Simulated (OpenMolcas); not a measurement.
# SiH (SMILES [SiH]): levels of theory compared

Wanted: a comparison of 3 runs (UHF/6-311G, UPBE/6-311G, UPBE0/6-311G) of SiH. 

The calculation is run with OpenMolcas 26.06.

## Step 1: The molecule

SiH has 2 atoms, charge 0, and is taken as a doublet. As SMILES, `[SiH]`. The Si1–H2 distance was set to 1.896 Å, away from the relaxed value.

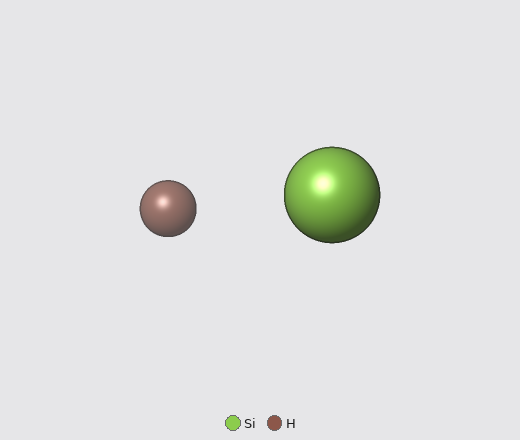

Viewed from a chosen angle; silicon green, hydrogen brown.

## Step 2: The energy at UHF/6-311G (run 1)

test.inp

```
&GATEWAY
  BasLib
  $CurrDir
  Coord
  2
  angstrom
  Si       0.000000       0.000000      -0.379140
  H        0.000000       0.000000       1.516560
  Basis
  6-311G
  Group
  NoSym

&SEWARD

&SCF
  UHF
  Spin
  2
  Thresholds
  1e-10 1e-07 1e-07 1e-05
  PrOrbitals
  1 1
```

The basis set 6-311G is read from a file made from the Basis Set Exchange's data (not shown).

The run is started by

```sh
$ export MOLCAS_MEM=1860
$ pymolcas test.inp > test.log
```

The log of the run:

```text
--- Start Module: gateway ---
[...]
--- Stop Module: gateway /rc=_RC_ALL_IS_WELL_ ---
--- Start Module: seward ---
[...]
      Basis functions           24
--- Stop Module: seward /rc=_RC_ALL_IS_WELL_ ---
--- Start Module: scf ---
[...]
       Convergence after  14 Iterations
[...]
::    Total SCF energy                               -289.3923933212
[...]
      Total spin, S                                     0.5126547398
[...]
      Total electronic charge=   15.000000
      Total            charge=   -0.000000
[...]
      Dipole Moment (debye):
      Origin of the operator (angstrom)=    0.0000    0.0000   -0.3132
                   X= -8.5209E-18               Y=  8.9946E-16               Z= -8.3983E-01           Total=  8.3983E-01
      Quadrupole Moment (debye*angstrom):
[...]
--- Stop Module: scf /rc=_RC_ALL_IS_WELL_ ---
[...]
```

It took 1.6 s on 1 thread of Arm Neoverse V2, shared host; peak memory 0.37 GiB.

## Step 3: The energy at UPBE/6-311G (run 2)

test.inp

```
* HSi Kohn-Sham DFT
>>> EXPORT MOLCAS_PRINT=2

&GATEWAY
 BasLib=$CurrDir
 Coord
 2
 angstrom
 Si       0.000000       0.000000      -0.379140
 H        0.000000       0.000000       1.516560
 Basis=6-311G
 Group=NoSym

&SEWARD
 GridInput
 Grid=UltraFine
 End of Grid

&SCF
 UHF
 Spin=2
 KSDFT=PBE
 Thresholds=1e-10 1e-07 1e-07 1e-05
 PrOrbitals=1 1
```

The basis set 6-311G is read from a file made from the Basis Set Exchange's data (not shown).

The run is started by

```sh
$ export MOLCAS_MEM=1860
$ pymolcas test.inp > test.log
```

The log of the run:

```text
--- Start Module: gateway ---
[...]
--- Stop Module: gateway /rc=_RC_ALL_IS_WELL_ ---
--- Start Module: seward ---
[...]
      Basis functions           24
--- Stop Module: seward /rc=_RC_ALL_IS_WELL_ ---
--- Start Module: scf ---
[...]
       Convergence after  18 Iterations
[...]
::    Total KS-DFT energy                            -289.8122816100
[...]
      Total spin, S                                     0.5010353180
[...]
      Total electronic charge=   15.000000
      Total            charge=   -0.000000
[...]
      Dipole Moment (debye):
      Origin of the operator (angstrom)=    0.0000    0.0000   -0.3132
                   X=  8.0724E-16               Y= -2.5030E-16               Z= -6.5927E-01           Total=  6.5927E-01
      Quadrupole Moment (debye*angstrom):
[...]
--- Stop Module: scf /rc=_RC_ALL_IS_WELL_ ---
[...]
```

Wall time 4.5 s (1 thread of Arm Neoverse V2, shared host); peak memory 0.37 GiB.

## Step 4: The energy at UPBE0/6-311G (run 3)

test.inp

```
* HSi Kohn-Sham DFT
&GATEWAY
BasLib
$CurrDir
Coord
2
angstrom
Si       0.000000       0.000000      -0.379140
H        0.000000       0.000000       1.516560
Basis
6-311G
Group
NoSym
&SEWARD
GridInput
Grid=UltraFine
End of Grid
&SCF
UHF
Spin
2
KSDFT
PBE0
Thresholds
1e-10 1e-07 1e-07 1e-05
PrOrbitals
1 1
```

The basis set 6-311G is read from a file made from the Basis Set Exchange's data (not shown).

The run is started by

```sh
$ export MOLCAS_MEM=1860
$ pymolcas test.inp > test.log
```

The log of the run:

```text
--- Start Module: gateway ---
[...]
--- Stop Module: gateway /rc=_RC_ALL_IS_WELL_ ---
--- Start Module: seward ---
[...]
      Basis functions           24
--- Stop Module: seward /rc=_RC_ALL_IS_WELL_ ---
--- Start Module: scf ---
[...]
       Convergence after  12 Iterations
[...]
::    Total KS-DFT energy                            -289.8342917185
[...]
      Total spin, S                                     0.5014064246
[...]
      Total electronic charge=   15.000000
      Total            charge=   -0.000000
[...]
      Dipole Moment (debye):
      Origin of the operator (angstrom)=    0.0000    0.0000   -0.3132
                   X= -3.3345E-16               Y= -3.8930E-16               Z= -6.7857E-01           Total=  6.7857E-01
      Quadrupole Moment (debye*angstrom):
[...]
--- Stop Module: scf /rc=_RC_ALL_IS_WELL_ ---
[...]
```

Run time: 3.6 s. Hardware: 1 thread of Arm Neoverse V2, shared host; peak memory 0.37 GiB.

## Step 5: All runs side by side

| run | level | integration grid | energy (Eh) | dipole moment (D) | HOMO energy (eV) | LUMO energy (eV) | wall time |
| --- | --- | --- | --- | --- | --- | --- | --- |
| 1 | UHF/6-311G | – | -289.392393 | 0.84 | -8.26 | -0.43 | 1.6 s |
| 2 | UPBE/6-311G | UltraFine | -289.812282 | 0.66 | -4.64 | -4.46 | 4.5 s |
| 3 | UPBE0/6-311G | UltraFine | -289.834292 | 0.68 | -5.70 | -3.57 | 3.6 s |

## Step 6: Results

| quantity | value |
| --- | --- |
| run 3: total energy | -289.83429 Eh |
| run 3: dipole moment | 0.68 D |
| run 3: HOMO energy (highest over α and β) | -5.70 eV |
| run 3: LUMO energy (lowest over α and β) | -3.57 eV |
| run 3: ⟨S²⟩ | 0.753 |

What this shows: The dipole moment (its size) runs from 0.66 D (UPBE/6-311G) to 0.84 D (UHF/6-311G). Totals of different functionals can't be ranked against each other. All runs together took 9.7 s, the longest 4.5 s.
